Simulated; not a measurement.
**Run report: Fr³⁺, atomic calculation**

System: the francium ion Fr³⁺ in the configuration [Xe] 4f14 5d10 6s2 6p3.5 6d0.5.
Method: scalar-relativistic Kohn-Sham, exchange-only PBE, spin-unpolarised, spherical densities, finite nucleus (the in-house radial solver).

## Input file
```
Z 87
configuration [Hg] 6p3.5 6d0.5 7s0 5f0
relativity scalar-relativistic
functional pbe,
spin unpolarised
nucleus finite rms 5.6951 fm
c 137.035999084
```

Energies in input and log are in hartree, lengths in bohr (the nuclear radius in fm).

Launched within a batch (the task file carries these settings):
```bash
python <driver script> task.json out
```

## The program's output
```
1s      1   2.0000       -3724.14270582
2s      1   2.0000        -682.22447332
2p      1   6.0000        -577.14805755
3s      1   2.0000        -169.06724961
3p      1   6.0000        -139.43726860
3d      1  10.0000        -111.43121142
4s      1   2.0000         -41.67641175
4p      1   6.0000         -31.97341633
4d      1  10.0000         -21.43968339
4f      1  14.0000         -10.00437052
5s      1   2.0000          -9.16813210
5p      1   6.0000          -6.29964536
5d      1  10.0000          -3.13552716
6s      1   2.0000          -2.00135471
6p      1   3.5000          -1.34476880
6d      1   0.5000          -0.70484568
7s      1   0.0000          -0.70643433
5f      1   0.0000          -0.60022264
Etot -24240.711339760546
Ekin 27889.42974920216
Encl -60789.06525432924
Eh 9080.413588138
Exc -421.4894227714643
err 8.130122307155425e-09
it 15
```

## Orbitals

| orbital | occupation | energy (eV) | ⟨r⟩ (bohr) | outer maximum (bohr) |
| --- | --- | --- | --- | --- |
| 1s | 2 | −101339.1 | 0.01480 | 0.00896 |
| 2s | 2 | −18564.3 | 0.06222 | 0.0525 |
| 2p | 6 | −15705.0 | 0.05719 | 0.0443 |
| 3s | 2 | −4600.6 | 0.1605 | 0.148 |
| 3p | 6 | −3794.3 | 0.1635 | 0.150 |
| 3d | 10 | −3032.2 | 0.1484 | 0.122 |
| 4s | 2 | −1134.1 | 0.3503 | 0.332 |
| 4p | 6 | −870.041 | 0.3751 | 0.352 |
| 4d | 10 | −583.404 | 0.3914 | 0.356 |
| 4f | 14 | −272.233 | 0.3971 | 0.314 |
| 5s | 2 | −249.478 | 0.7497 | 0.704 |
| 5p | 6 | −171.422 | 0.8469 | 0.782 |
| 5d | 10 | −85.322 | 1.029 | 0.906 |
| 6s | 2 | −54.460 | 1.705 | 1.56 |
| 6p | 3.5 | −36.593 | 2.074 | 1.86 |
| 7s | 0 | −19.223 | 3.734 | 3.53 |
| 6d | 0.5 | −19.180 | 3.004 | 2.62 |
| 5f | 0 | −16.333 | 2.161 | 1.52 |

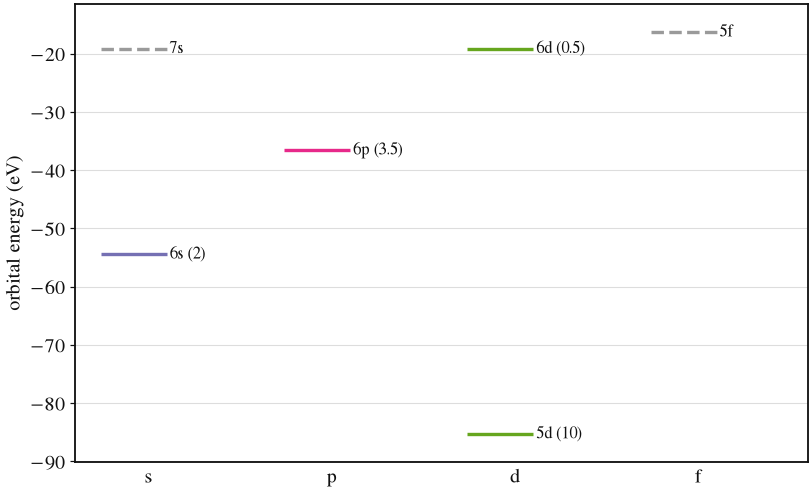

Figure 1. The outer levels are drawn by angular momentum (occupations in brackets, empty levels dashed). The highest occupied level is 6d at −19.2 eV. The highest 3 occupied levels, from the top down, are 6d (−19.2 eV), 6p (−36.6 eV), 6s (−54.5 eV). The lowest empty level drawn is 7s at −19.2 eV, below the highest occupied one, so this filling isn't the aufbau one. The order isn't aufbau: the empty 7s level lies under the highest occupied one.

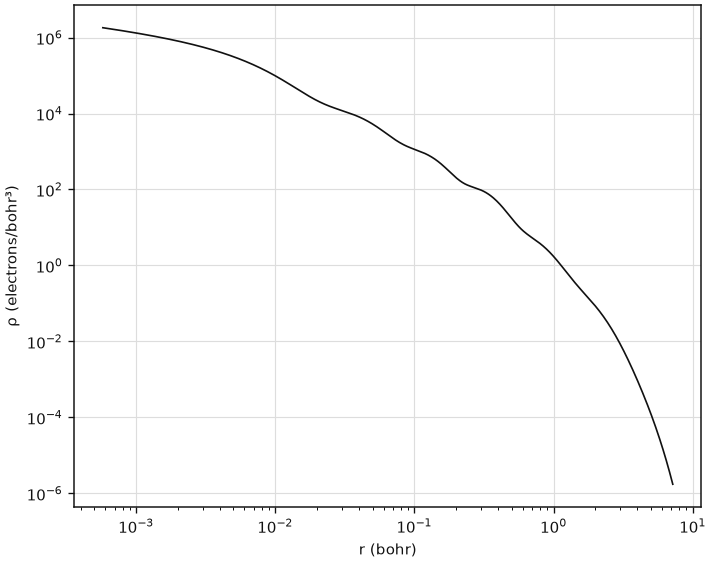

Figure 2. The electron density ρ(r) on a logarithmic scale. The density falls from 1.8×10⁶ electrons/bohr³ at the inner end (r = 0.00058 bohr) to 0.001 at r = 3.98 bohr, a common measure of the size of an atom or ion. The highest occupied orbital, 6d (⟨r⟩ = 3.00 bohr, −19.2 eV), is also the most diffuse and sets the fall-off far out: over the last part drawn ln ρ falls by 2.0 per bohr, against 2√(−2ε) = 2.4 for the pure exponential. The steps in the slope mark the shells; the radial density has its minima at 0.019, 0.081 and 0.23 bohr.

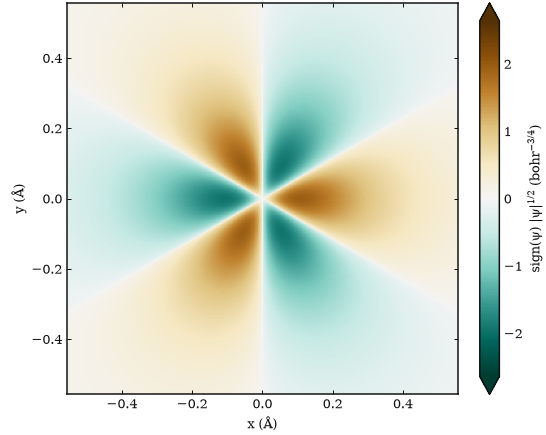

Figure 3. The 4f(x(x²−3y²)) orbital. In the xy plane through the nucleus, the colour gives the signed square root of ψ. (1 bohr = 0.529 Å.) The radial function comes from the spherical calculation and is multiplied by a real spherical harmonic; the overall sign is chosen so that the largest lobe of P(r) is positive; at the scalar-relativistic level it is the large component. It has three nodal planes that hold the z axis and no radial node. The maximum of P² lies at 0.314 bohr, ⟨r⟩ = 0.397 bohr, 90 % of the charge lies within 0.622 bohr, and the eigenvalue is −272.2 eV, with 14 electrons in the shell.

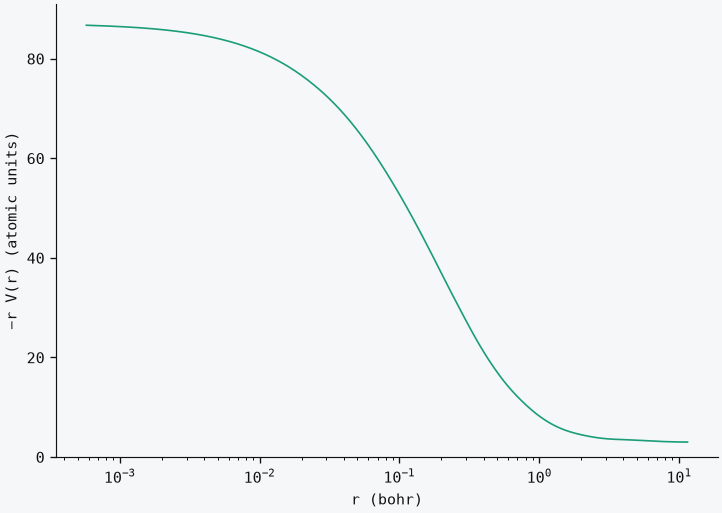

Figure 4. The screened charge −r V(r) of the Kohn-Sham potential. Close to the nucleus it reaches 86.7, near the nuclear charge 87; inside the finite nucleus, left of the plot, it would fall to zero. It falls through 45, midway between the nuclear and the ionic charge, at r = 0.14 bohr, and stands at 3.01 at the end of the plot (r = 12 bohr); the net charge is +3. The exact potential would level off one unit above the net charge.

## Key numbers

| quantity | value |
| --- | --- |
| outcome | converged |
| total energy | −24240.7113 hartree |
| kinetic energy | 27889.4297 hartree |
| electron–nucleus energy | −60789.0653 hartree |
| Hartree energy | 9080.4136 hartree |
| exchange–correlation energy | −421.489423 hartree |
| radius at density 0.001 e/bohr³ | 3.98 bohr |
| SCF iterations | 15 |
| hardware | 1 thread of Arm Neoverse N1, 40 GiB of memory available, shared host |

Run time: the run behind this needed 0.23 s (wall time) on one thread of Arm Neoverse N1. The machine was shared with other jobs, which can slow a run.
